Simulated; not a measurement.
# How bonds meet in 74SiO₂–15ZnO–11Na₂O (mol %) glass

A 74SiO₂–15ZnO–11Na₂O (mol %) glass at 2.67 g/cm³. 77 atoms were held at 4000 K as a melt, then quenched to 300 K at 50 K/ps, with the pair potential of Pedone and co-workers (2006), and the energy was minimised.

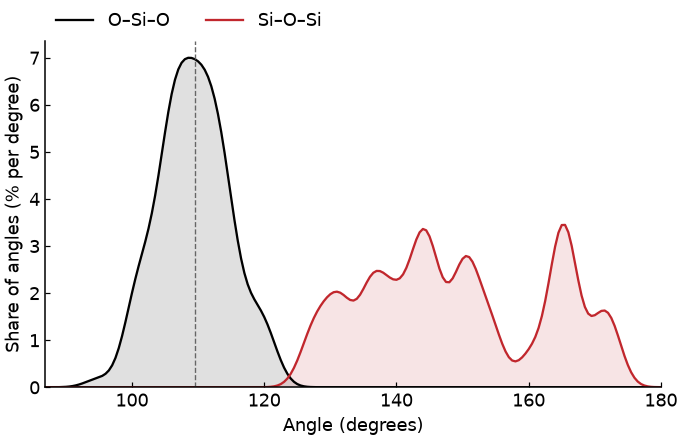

The O–Si–O angles average 109.3° with a standard deviation of 5.2°; every Si atom has four neighbours, and a regular tetrahedron has 109.5° (dashed). The Si–O–Si angles average 149.1° with a standard deviation of 13.5°. So the units are much alike, while the way they join varies: that is where the disorder of the network sits. The curves are smoothed by 2°.

Values given without a source come from calculations.

Measured cost: 17 s on 4 threads of Arm Neoverse V1, shared host (SCF, PBE, Na6Zn4Si20O47, 77 atoms, k-mesh 1×1×1, cutoff 420 eV).
